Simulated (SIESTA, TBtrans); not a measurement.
# Transport through 17 atomic layers of GaAs(001), As-terminated, between Pt(100) leads (relaxed at zero bias, lead layers held), part 2 of 3

Which level of theory is enough for the transmission of 17 atomic layers of GaAs(001), As-terminated, between Pt(100) leads (relaxed at zero bias, lead layers held)? The current runs along the third cell vector; the first and last atoms are layers of the leads.

SIESTA 5.4.2 and TBtrans 5.4.2; PBE, numerical atomic orbitals (DZP), PseudoDojo norm-conserving files converted to PSML; other levels are named step by step (the session's first sound run).

So far. Step 2 (Relaxation with the leads held): The path lists 5 of the run's 6 geometries; the energy of the last one is missing from the table. From the first geometry to the last the energy changes by -0.367 eV. Step 3 (The electrode): SIESTA lists orbital radii in bohr. The longest on the lead's atoms, 6.39 bohr, is 3.38 Å, so two such orbitals overlap up to 6.77 Å; the nearest atoms of layers two apart are 10.12 Å apart.

**4. Self-consistent junction, 0 V, case PBE, DZP, periodic**

This step: PBE, numerical atomic orbitals (DZP), PseudoDojo norm-conserving files converted to PSML; periodic run of the junction (SIESTA 5.4.2).

System of this step: 17 atomic layers of GaAs(001), As-terminated, between Pt(100) leads as built, then relaxed. The cell holds 43 atoms: 26 Pt, 9 As and 8 Ga. Cell: a = 3.970 Å, b = 3.970 Å, c = 50.759 Å, α = 90.0°, β = 90.0°, γ = 90.0°. Regions: left electrode layer, 8 atoms (8 Pt); scattering region, 27 atoms (10 Pt, 9 As and 8 Ga); right electrode layer, 8 atoms (8 Pt). The structure's axis is c.

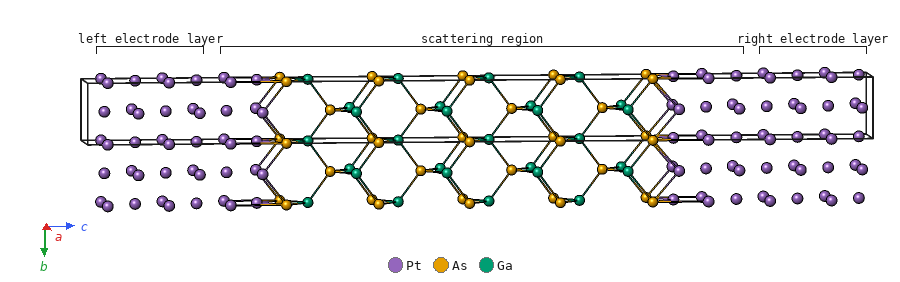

The cell of this step (platinum purple, arsenic orange, gallium teal). 1×2×1 cells are drawn. Some periodic images of atoms are drawn too.

The junction runs as a periodic cell, and its Hamiltonian is saved for the transmission.

DEV.fdf

```
SystemLabel DEV
NumberOfAtoms 43
NumberOfSpecies 3
%block ChemicalSpeciesLabel
  1 78 Pt
  2 33 As
  3 31 Ga
%endblock ChemicalSpeciesLabel
LatticeConstant 1.0 Ang
%block LatticeVectors
  3.970000 0.000000 0.000000
  0.000000 3.970000 0.000000
  0.000000 0.000000 50.758668
%endblock LatticeVectors
AtomicCoordinatesFormat Ang
%block AtomicCoordinatesAndAtomicSpecies
  0.000000 0.000000 0.992500 1
  1.985000 1.985000 0.992500 1
  1.985000 0.000000 2.977500 1
  0.000000 1.985000 2.977500 1
  0.000000 0.000000 4.962500 1
  1.985000 1.985000 4.962500 1
  1.985000 0.000000 6.947500 1
  0.000000 1.985000 6.947500 1
  -0.000000 0.000000 8.946152 1
  1.985000 1.985000 8.888387 1
  1.985000 0.000000 10.845916 1
  0.000000 1.985000 11.000712 1
  0.000000 -0.000000 12.546407 2
  1.985000 -0.000000 14.145478 3
  1.985000 1.985000 15.590583 2
  -0.000000 1.985000 17.066487 3
  0.000000 -0.000000 18.518709 2
  1.985000 -0.000000 19.987443 3
  1.985000 1.985000 21.449975 2
  0.000000 1.985000 22.919080 3
  -0.000000 -0.000000 24.385390 2
  1.985000 -0.000000 25.852610 3
  1.985000 1.985000 27.320802 2
  0.000000 1.985000 28.784324 3
  -0.000000 0.000000 30.252205 2
  1.985000 -0.000000 31.705313 3
  1.985000 1.985000 33.180938 2
  0.000000 1.985000 34.627798 3
  0.000000 0.000000 36.227705 2
  1.985000 -0.000000 37.774321 1
  -0.000000 1.985000 37.930160 1
  -0.000000 0.000000 39.833290 1
  1.985000 1.985000 39.889977 1
  1.985000 0.000000 41.849859 1
  -0.000000 1.985000 41.825785 1
  0.000000 0.000000 43.811168 1
  1.985000 1.985000 43.811168 1
  1.985000 0.000000 45.796168 1
  0.000000 1.985000 45.796168 1
  0.000000 0.000000 47.781168 1
  1.985000 1.985000 47.781168 1
  1.985000 0.000000 49.766168 1
  0.000000 1.985000 49.766168 1
%endblock AtomicCoordinatesAndAtomicSpecies
XC.Functional GGA
XC.Authors PBE
PAO.BasisSize DZP
PAO.EnergyShift 0.01 Ry
PAO.SplitNorm 0.15
Mesh.Cutoff 300 Ry
ElectronicTemperature 300 K
Spin non-polarized
MaxSCFIterations 200
SCF.MustConverge true
SCF.DM.Tolerance 0.0001
SCF.H.Tolerance 0.001 eV
SCF.Mixer.Method Pulay
SCF.Mixer.Weight 0.05
SCF.Mixer.History 10
WriteMullikenPop 1
%block kgrid.MonkhorstPack
  8 0 0 0.0
  0 8 0 0.0
  0 0 2 0.0
%endblock kgrid.MonkhorstPack
%block TS.Elecs
  Left
  Right
%endblock TS.Elecs
%block TS.Elec.Left
  HS ELEC.TSHS
  DM-init bulk
  chemical-potential Left
  semi-inf-direction -A3
  electrode-position 1
  bulk true
  Eta 0.0001 eV
  Out-of-core false
  tbt.Out-of-core false
%endblock TS.Elec.Left
%block TS.Elec.Right
  HS ELEC.TSHS
  DM-init bulk
  chemical-potential Right
  semi-inf-direction +A3
  electrode-position end -1
  bulk true
  Eta 0.0001 eV
  Out-of-core false
  tbt.Out-of-core false
%endblock TS.Elec.Right
%block TS.ChemPots
  Left
  Right
%endblock TS.ChemPots
%block TS.ChemPot.Left
  mu V/2
  contour.eq
    begin
      C-Left
      T-Left
    end
%endblock TS.ChemPot.Left
%block TS.Contour.C-Left
  part circle
  from -120.0 eV + V/2 to -10 kT + V/2
  points 40
  method g-legendre
%endblock TS.Contour.C-Left
%block TS.Contour.T-Left
  part tail
  from prev to inf
  points 10
  method g-fermi
%endblock TS.Contour.T-Left
%block TS.ChemPot.Right
  mu -V/2
  contour.eq
    begin
      C-Right
      T-Right
    end
%endblock TS.ChemPot.Right
%block TS.Contour.C-Right
  part circle
  from -120.0 eV - V/2 to -10 kT - V/2
  points 40
  method g-legendre
%endblock TS.Contour.C-Right
%block TS.Contour.T-Right
  part tail
  from prev to inf
  points 10
  method g-fermi
%endblock TS.Contour.T-Right
TS.Elecs.Neglect.Principal true
TS.Contours.Eq.Pole 2.5 eV
%block TS.Contours.nEq
  neq
%endblock TS.Contours.nEq
%block TS.Contour.nEq.neq
  part line
  from -|V|/2 - 5 kT to |V|/2 + 5 kT
  delta 0.02 eV
  method mid-rule
%endblock TS.Contour.nEq.neq
Diag.ParallelOverK true
SaveElectrostaticPotential true
DM.UseSaveDM true
SolutionMethod diagon
TS.HS.Save true
```

The run is started by

```
$ OMP_NUM_THREADS=1 mpirun -n 4 siesta DEV.fdf > periodic.scf0.out
```

The log of the run:

```text
[set-up: chosen lines alone; mixer, timer, moment and ruler lines and repeats of a warning are left out throughout]
                           *  WELCOME TO SIESTA  *
reinit: Reading from file DEV.fdf
reinit: System Label: DEV
Semicore shell(s) with  8 electrons included in the valence for Pt
Semicore shell(s) with 10 electrons included in the valence for As
Semicore shell(s) with 10 electrons included in the valence for Ga
# WARNING: This information might be incomplete!
siesta: System type = bulk
initatomlists: Number of atoms, orbitals, and projectors:     43   800  1138
redata: Spin configuration                          = none
redata: Mesh Cutoff                                 =   300.0000 Ry
redata: Max. number of SCF Iter                     =      200
Total number of electrons:   707.000000
siesta: k-grid: Number of k-points = 77
Attempting to read DM from file... Failed...
InitMesh: MESH = 48 x 48 x 540 = 1244160
InitMesh: Mesh cutoff (required, used) =   300.000   312.802 Ry
[...]
iscf     Eharris(eV)        E_KS(eV)     FreeEng(eV)     dDmax    Ef(eV) dHmax(eV)
   scf:    1  -100659.761784  -123541.842562  -123541.910624  0.991490 -0.132967802.265675
   scf:    2  3349397.326452   955318.702907   955318.666896 68.043602 -5.109369**********
   scf:    3  -190549.116152  -133460.886320  -133460.948752 68.163374 -2.202752258.227430
   scf:    4  -130710.284794  -133204.121343  -133204.195988  0.655806 -2.181302350.626246
   scf:    5  -135299.123696  -134559.502194  -134559.601577  0.338678 -2.095456169.410116
   scf:    6  -134423.795338  -134610.992016  -134611.088382  0.142194 -2.079791149.728562
   scf:    7  -134755.247985  -134913.754198  -134913.856336  0.315156 -1.996983 34.091716
   scf:    8  -134923.874225  -134932.040363  -134932.135491  0.066220 -2.047053 25.074363
   scf:    9  -134530.112145  -134810.486242  -134810.592335  0.232209 -2.237130101.983197
   scf:   10  -134934.823018  -134955.016852  -134955.114827  0.148622 -2.217272  9.868138
   scf:   11  -134702.690445  -134872.447111  -134872.554801  0.255270 -2.507198 81.349590
   scf:   12  -134953.332539  -134915.989094  -134916.100061  0.038638 -2.541582 60.812703
   scf:   13  -134958.814579  -134971.953579  -134972.062935  0.133838 -2.652405  7.126134
   scf:   14  -134973.480177  -134973.524823  -134973.636932  0.024780 -2.651191  3.341478
   scf:   15  -134971.619802  -134973.225331  -134973.341747  0.048753 -2.729272  6.574563
   scf:   16  -134973.828874  -134973.863709  -134973.977394  0.024047 -2.699602  0.997577
   scf:   17  -134973.879637  -134973.884351  -134973.999171  0.010062 -2.722800  1.149863
   scf:   18  -134973.807182  -134973.872467  -134973.988559  0.010346 -2.752644  1.860702
   scf:   19  -134973.931581  -134973.915969  -134974.032042  0.003840 -2.755968  0.725085
   scf:   20  -134973.869220  -134973.913376  -134974.029465  0.004478 -2.766073  0.843988
   scf:   21  -134973.920227  -134973.922516  -134974.038833  0.002141 -2.767764  0.553090
   scf:   22  -134973.926640  -134973.925386  -134974.041830  0.001343 -2.770022  0.288031
   scf:   23  -134973.932946  -134973.929596  -134974.046069  0.002878 -2.771780  0.109319
   scf:   24  -134973.933224  -134973.931652  -134974.048116  0.001734 -2.770954  0.066379
   scf:   25  -134973.932225  -134973.932023  -134974.048615  0.001596 -2.772182  0.077481
   scf:   26  -134973.932720  -134973.932504  -134974.049225  0.001852 -2.771699  0.047685
   scf:   27  -134973.932520  -134973.932533  -134974.049267  0.000228 -2.771541  0.028122
   scf:   28  -134973.932530  -134973.932543  -134974.049284  0.000090 -2.771423  0.018602
   scf:   29  -134973.932503  -134973.932530  -134974.049302  0.000181 -2.771615  0.022754
   scf:   30  -134973.932531  -134973.932534  -134974.049322  0.000289 -2.771284  0.014871
   scf:   31  -134973.932533  -134973.932535  -134974.049328  0.000067 -2.771187  0.006674
   scf:   32  -134973.932506  -134973.932521  -134974.049332  0.000105 -2.771329  0.005267
   scf:   33  -134973.932507  -134973.932514  -134974.049335  0.000084 -2.771423  0.004841
   scf:   34  -134973.932509  -134973.932512  -134974.049335  0.000020 -2.771429  0.003513
   scf:   35  -134973.932508  -134973.932510  -134974.049337  0.000064 -2.771332  0.003205
   scf:   36  -134973.932490  -134973.932500  -134974.049338  0.000084 -2.771275  0.002732
   scf:   37  -134973.932492  -134973.932496  -134974.049338  0.000026 -2.771285  0.002727
   scf:   38  -134973.932491  -134973.932494  -134974.049338  0.000023 -2.771284  0.001268
   scf:   39  -134973.932487  -134973.932490  -134974.049338  0.000024 -2.771290  0.000439
SCF Convergence by DM+H criterion
max |DM_out - DM_in|         :     0.0000241716
max |H_out - H_in|      (eV) :     0.0004390058
SCF cycle converged after 39 iterations
[...]
siesta: E_KS(eV) =          -134973.9325
[...]
Max    0.344777    constrained
[...]
siesta: Final energy (eV):
siesta:  Band Struct. =  -21021.243548
siesta:       Kinetic =   58708.950740
siesta:       Hartree =  318852.590335
siesta:         Edftu =       0.000000
siesta:       Eso     =       0.000000
siesta:    Ext. field =       0.000000
siesta:         Exch. =  -25634.403302
siesta:         Corr. =   -1556.839843
siesta:     Bulk bias =       0.000000
siesta:   Exch.-corr. =  -27191.243145
siesta:  Ion-electron = -698510.556059
siesta:       Ion-ion =  213166.325638
siesta:       Ekinion =       0.000000
siesta: D3 dispersion =       0.000000
siesta:         Total = -134973.932490
siesta:         Fermi =      -2.771290
[...]
WARNING: BASIS_ENTHALPY and BASIS_HARRIS_ENTHALPY files are deprecated. They will be removed in future releases.
[...]
Job completed
Job completed
```

Run time: 25 min. Hardware: 4 MPI ranks of Arm Neoverse V1, shared host; peak memory 1.9 GiB.

Numbers from this step:

```yaml
free_energy: -134974.0493 eV
fermi_energy: -2.771 eV
orbitals: 800
lead_step: -0.002446 eV
```

This run is periodic; the leads' self-energies come in only at the next step. Counted from each run's Fermi level, the end layer's on-site energies lie 0.0024 eV from those of the bulk electrode, a small step on average.

**5. T(E) at 0 V, case PBE, DZP, periodic**

This step: PBE, numerical atomic orbitals (DZP), PseudoDojo norm-conserving files converted to PSML; Hamiltonian of the periodic cell between leads' self-energies (TBtrans 5.4.2).

T(E) comes from the Green function of the saved Hamiltonian with both leads attached, energy by energy.

TBT.fdf

```
TS.Voltage 0 eV
TBT.HS DEV.TSHS
%block TBT.k
  14 0 0 0.0
  0 14 0 0.0
  0 0 1 0.0
%endblock TBT.k
%block TBT.Contour.line
  from -1.02 eV to 1.02 eV
  delta 0.04 eV
  method mid-rule
%endblock TBT.Contour.line
TBT.T.Bulk true
TBT.DOS.Gf true
TBT.T.Eig 0
TBT.Elecs.Eta 0.0001 eV
%include DEV.fdf
```

The run is started by

```
$ OMP_NUM_THREADS=1 mpirun -n 4 tbtrans TBT.fdf > periodic.tbt0.out
```

The log of the run:

```text
[set-up: chosen lines alone; mixer, timer, moment and ruler lines and repeats of a warning are left out throughout]
                           *  WELCOME TO TBtrans  *
reinit: Reading from file TBT.fdf
reinit: System Label: DEV
tbt: Number of transport k-points = 100
tbt: Electronic temperature (reference)             =  300.0000 K
tbt: No applied bias
tbt:           >> Electrodes <<
tbt: >> Left
tbt:   Chemical shift                               =    0.000000 eV
tbt:   Electronic temperature                       =  300.000000 K
tbt:   Electrode self-energy imaginary Eta          =  0.1000E-03 eV
tbt: >> Right
tbt:   Chemical shift                               =    0.000000 eV
tbt:   Electronic temperature                       =  300.000000 K
tbt:   Electrode self-energy imaginary Eta          =  0.1000E-03 eV
ts:              >> TBtrans contour <<
 Left principal cell is perfect!
 Right principal cell is perfect!
Region (27): [A]-device
  [ 9 -- 35 ]
  [ 1 -- 8 ]
  [ 9 -- 14 ]
  [ 36 -- 43 ]
  [ 29 -- 35 ]
Region (5): [TRI] device region
tbt: [memory] sum of electrode and sparse: 17.966 MB
tbt: Estimated file size of DEV.TBT.nc: 15.633 MB
[...]
Currents (ensure entire Fermi function window):
Left -> Right, V [V] / I [A]:  0.00000     V /  0.00000     A
Left -> Right, V [V] / P [W]:  0.00000     V /  0.00000     W
```

Wall time 8.3 min (4 MPI ranks); peak memory 0.26 GiB.

Numbers from this step:

| Quantity | Value |
| --- | --- |
| transmission at the Fermi level | 0.01581 |
| open channels of the lead | 4.118 |
| conductance | 0.009782 G₀ |
| conductance per area | 4.81e12 S/m² |

One spin. The transmission by energy, zero at the Fermi level:

| energy (eV) | transmission |
| --- | --- |
| -1.000 | 0.0748 |
| -0.880 | 0.0260 |
| -0.760 | 0.0178 |
| -0.720 | 0.0462 |
| -0.640 | 0.0102 |
| -0.520 | 0.00667 |
| -0.400 | 0.00585 |
| -0.280 | 0.00575 |
| -0.160 | 0.00564 |
| -0.040 | 0.00589 |
| 0.000 | 0.0158 |
| 0.040 | 0.00737 |
| 0.160 | 0.0115 |
| 0.280 | 0.0136 |
| 0.400 | 0.0186 |
| 0.520 | 0.0390 |
| 0.640 | 0.0647 |
| 0.760 | 0.0763 |
| 0.880 | 0.111 |
| 1.000 | 0.207 |

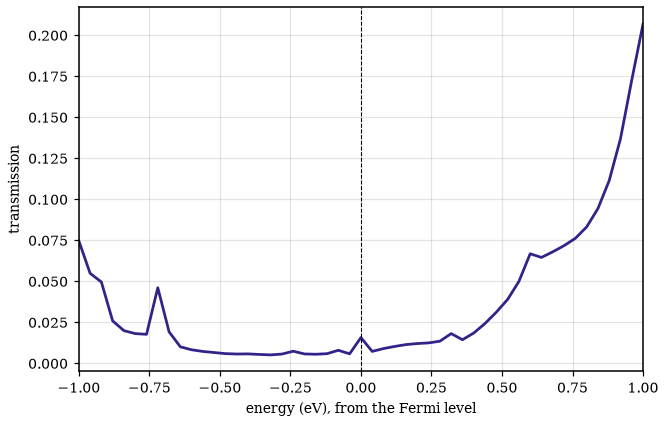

Transmission against energy.

At the mean Fermi level; k in fractions of b1, b2. Transmission by k, the first 40 of 100 rows:

| k1 | k2 | weight | t |
| --- | --- | --- | --- |
| -0.4286 | 0 | 0.0102 | 0.0323 |
| -0.3571 | 0 | 0.0102 | 0.01032 |
| -0.2857 | 0 | 0.0102 | 0.01692 |
| -0.2143 | 0 | 0.0102 | 0.0062 |
| -0.1429 | 0 | 0.0102 | 0.01593 |
| -0.07143 | 0 | 0.0102 | 0.08207 |
| 0 | 0 | 0.005102 | 0.3868 |
| 0.5 | 0 | 0.005102 | 0.01826 |
| -0.4286 | 0.07143 | 0.0102 | 0.01398 |
| -0.3571 | 0.07143 | 0.0102 | 0.002965 |
| -0.2857 | 0.07143 | 0.0102 | 0.007039 |
| -0.2143 | 0.07143 | 0.0102 | 0.002123 |
| -0.1429 | 0.07143 | 0.0102 | 0.2219 |
| -0.07143 | 0.07143 | 0.0102 | 0.002698 |
| 0 | 0.07143 | 0.0102 | 0.07626 |
| 0.07143 | 0.07143 | 0.0102 | 0.002698 |
| 0.1429 | 0.07143 | 0.0102 | 0.2219 |
| 0.2143 | 0.07143 | 0.0102 | 0.002123 |
| 0.2857 | 0.07143 | 0.0102 | 0.007039 |
| 0.3571 | 0.07143 | 0.0102 | 0.002965 |
| 0.4286 | 0.07143 | 0.0102 | 0.01398 |
| 0.5 | 0.07143 | 0.0102 | 0.004178 |
| -0.4286 | 0.1429 | 0.0102 | 7.44e-5 |
| -0.3571 | 0.1429 | 0.0102 | 8.95e-5 |
| -0.2857 | 0.1429 | 0.0102 | 9.58e-5 |
| -0.2143 | 0.1429 | 0.0102 | 9.44e-4 |
| -0.1429 | 0.1429 | 0.0102 | 4.12e-4 |
| -0.07143 | 0.1429 | 0.0102 | 0.2278 |
| 0 | 0.1429 | 0.0102 | 0.01457 |
| 0.07143 | 0.1429 | 0.0102 | 0.2278 |
| 0.1429 | 0.1429 | 0.0102 | 4.12e-4 |
| 0.2143 | 0.1429 | 0.0102 | 9.44e-4 |
| 0.2857 | 0.1429 | 0.0102 | 9.58e-5 |
| 0.3571 | 0.1429 | 0.0102 | 8.95e-5 |
| 0.4286 | 0.1429 | 0.0102 | 7.44e-5 |
| 0.5 | 0.1429 | 0.0102 | 1.88e-5 |
| -0.4286 | 0.2143 | 0.0102 | 2.05e-8 |
| -0.3571 | 0.2143 | 0.0102 | 2.40e-7 |
| -0.2857 | 0.2143 | 0.0102 | 1.57e-5 |
| -0.2143 | 0.2143 | 0.0102 | 8.54e-5 |

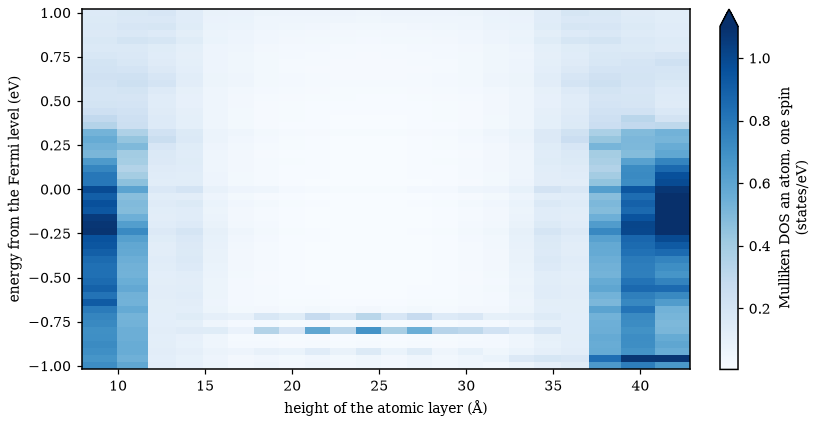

Mulliken DOS an atom, one spin over height of the atomic layer and energy from the Fermi level.

One spin. Table of open channels of the lead by energy, zero at the Fermi level:

| energy (eV) | open channels of the lead |
| --- | --- |
| -1.000 | 3.94 |
| -0.920 | 3.94 |
| -0.800 | 3.92 |
| -0.720 | 4.00 |
| -0.600 | 4.26 |
| -0.520 | 4.26 |
| -0.400 | 4.26 |
| -0.320 | 4.53 |
| -0.200 | 5.02 |
| -0.120 | 4.89 |
| 0.000 | 4.12 |
| 0.120 | 3.07 |
| 0.200 | 2.47 |
| 0.320 | 2.37 |
| 0.400 | 1.86 |
| 0.480 | 1.58 |
| 0.600 | 1.62 |
| 0.720 | 1.78 |
| 0.800 | 1.70 |
| 0.880 | 1.70 |
| 1.000 | 1.70 |

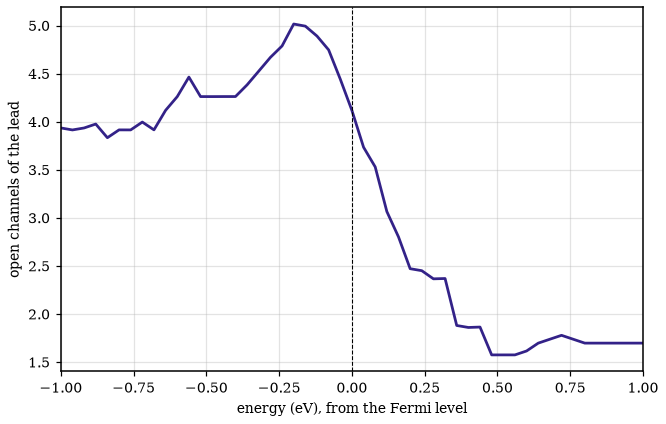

Open channels of the lead, plotted against energy.

The density of states, device has structure finer than the step of the table below, so its rows give means over 0.1 eV, whole bins alone (the curve runs from -1 to 1 eV). Peaks (eV: height): -0.96: 9.72, -0.80: 10.8, -0.72: 8.88, -0.24: 10.5, 0.00: 9.81.

One spin; device region. The density of states, device by energy, zero at the Fermi level; means over each step:

| energy (eV) | density of states, device (states/eV) |
| --- | --- |
| -0.9 | 7.70 |
| -0.8 | 8.59 |
| -0.7 | 7.91 |
| -0.6 | 7.77 |
| -0.5 | 7.77 |
| -0.4 | 7.98 |
| -0.3 | 9.06 |
| -0.2 | 10.0 |
| -0.1 | 8.88 |
| 0.0 | 8.79 |
| 0.1 | 7.10 |
| 0.2 | 6.08 |
| 0.3 | 5.66 |
| 0.4 | 3.43 |
| 0.5 | 2.70 |
| 0.6 | 3.08 |
| 0.7 | 2.97 |
| 0.8 | 2.72 |
| 0.9 | 2.88 |

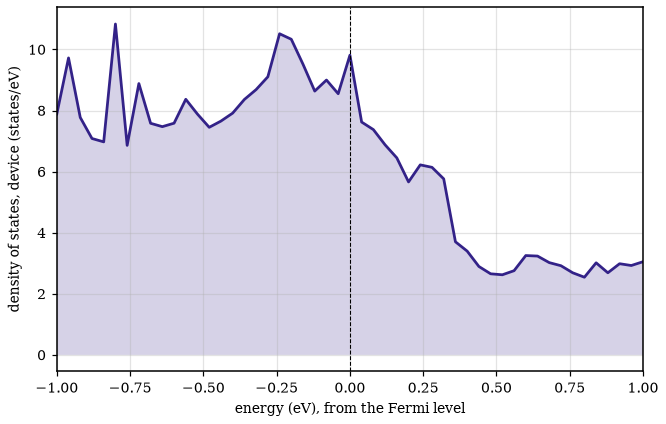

Density of states, device against energy.

The conductance is 0.00978 G0. That is a thermal mean; T at the Fermi level itself gives 0.0158 G0, and T(E) is not smooth near it. One point of the energy grid, at -0.00 eV, carries about 56 % of the thermally weighted sum, so the grid doesn't resolve T(E) there and the value is uncertain. By hand: With G0 = 2e²/h = 77.48 µS, G = 0.00978 × 77.48 µS = 0.758 µS, a resistance of 1.32 MΩ a cell. Per area that is a resistance of 0.208 Ω µm². The largest transmission lies at normal incidence, 0.39.

**6. Self-consistent junction, 0 V, case basis SZP**

This step: PBE, numerical atomic orbitals (SZP), PseudoDojo norm-conserving files converted to PSML; periodic run of the junction (SIESTA 5.4.2).

Changed here: basis SZP. A smaller basis is cheaper as a rule and a larger one more complete; the conductance shows what that is worth. The electrode was run again at this level first.

DEV.fdf: that of step 4 with these lines changed.

```diff
@@ -62,3 +62,3 @@
 XC.Authors PBE
-PAO.BasisSize DZP
+PAO.BasisSize SZP
 PAO.EnergyShift 0.01 Ry
@@ -93,3 +93,3 @@
   Eta 0.0001 eV
-  Out-of-core false
+  Out-of-core true
   tbt.Out-of-core false
@@ -104,3 +104,3 @@
   Eta 0.0001 eV
-  Out-of-core false
+  Out-of-core true
   tbt.Out-of-core false
```

The run is started by

```
$ OMP_NUM_THREADS=1 mpirun -n 4 siesta DEV.fdf > szp.scf0.out
```

The log of the run:

```text
[...]
initatomlists: Number of atoms, orbitals, and projectors:     43   576  1138
siesta: k-grid: Number of k-points = 77
Attempting to read DM from file... Failed...
InitMesh: MESH = 48 x 48 x 540 = 1244160
[...]
iscf     Eharris(eV)        E_KS(eV)     FreeEng(eV)     dDmax    Ef(eV) dHmax(eV)
[...]
scf:   32  -134965.404867  -134965.404867  -134965.524649  0.000011 -2.845022  0.002482
   scf:   33  -134965.404859  -134965.404863  -134965.524650  0.000033 -2.845042  0.002572
   scf:   34  -134965.404857  -134965.404860  -134965.524651  0.000032 -2.845000  0.001041
   scf:   35  -134965.404861  -134965.404861  -134965.524651  0.000027 -2.844932  0.000941
[...]
SCF Convergence by DM+H criterion
max |DM_out - DM_in|         :     0.0000269214
max |H_out - H_in|      (eV) :     0.0009413338
SCF cycle converged after 35 iterations
siesta:         Total = -134965.404861
siesta:         Fermi =      -2.844932
Job completed
```

The job ended after 9.9 min (4 MPI ranks; peak memory 1.6 GiB).

Numbers from this step:

```yaml
free_energy: -134965.5247 eV
fermi_energy: -2.845 eV
orbitals: 576
lead_step: -0.004937 eV
```

Counted from each run's Fermi level, the end layer's on-site energies lie 0.0049 eV from those of the bulk electrode, a small step on average. The largest force on an atom between the electrode layers is 0.37 eV/Å.

(Part 2 of 3 ends here.)

[Logs are printed without paths, hosts, clocks, repeated set-up lines and the standing remarks that a program may print on its own settings, such as how far it seeks lower states.]

[Hosts, paths, dates, database ids (printed as entryN), source tags and the programs' standing remarks are cut or masked in the printed files.]

[The hand estimate by Mott's formula is printed only where it lies within 25 % of the full integral.]
